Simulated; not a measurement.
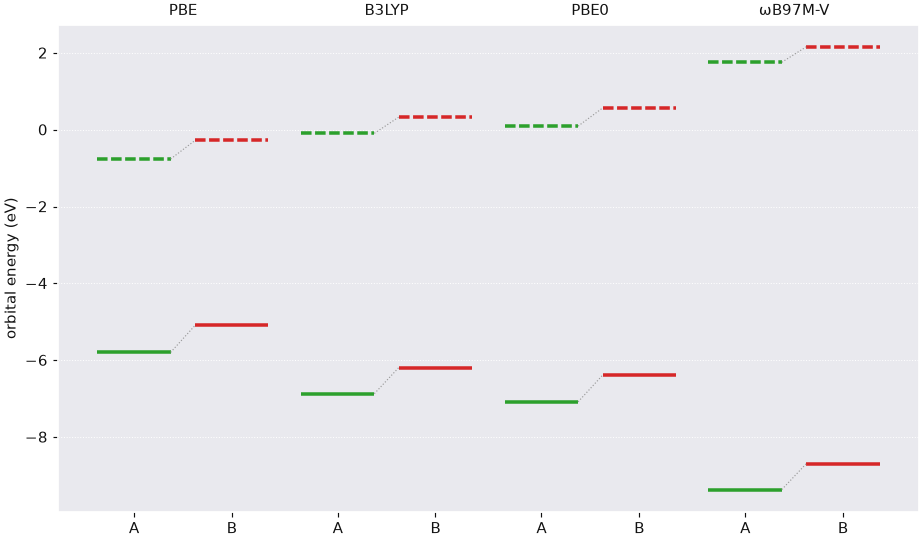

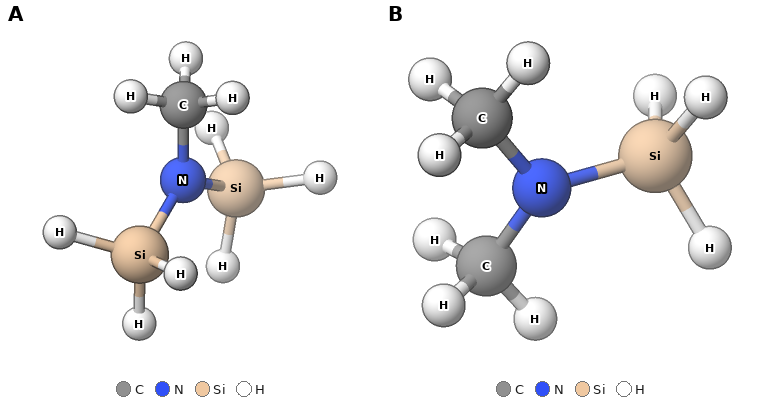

One change: A, CH₉NSi₂ (SMILES CN([SiH3])[SiH3]), becomes B, C₂H₉NSi (SMILES CN(C)[SiH3]). SiH₃ on N is replaced by CH₃. HOMO (solid) and LUMO (dashed) computed in def2-TZVPP at PBE0-D4/def2-TZVP geometries, both minima by their frequencies, gas phase. Empty levels above zero depend strongly on the basis.

**What does the change do to HOMO and LUMO?**

PBE: the HOMO rises by 0.70 eV, the LUMO rises by 0.48 eV, and the separation goes from 5.03 to 4.82 eV. B3LYP: the HOMO rises by 0.68 eV, the LUMO rises by 0.42 eV, and the separation goes from 6.78 to 6.52 eV. PBE0: the HOMO rises by 0.69 eV, the LUMO rises by 0.47 eV, and the separation goes from 7.18 to 6.96 eV. ωB97M-V: the HOMO rises by 0.67 eV, the LUMO rises by 0.40 eV, and the separation goes from 11.12 to 10.85 eV.

**Do the functionals agree on the effect?**

They agree on the direction for both levels; the HOMO shift lies between 0.67 and 0.70 eV and the LUMO shift between 0.40 and 0.48 eV, while the separations themselves differ by up to 6.1 eV between functionals.
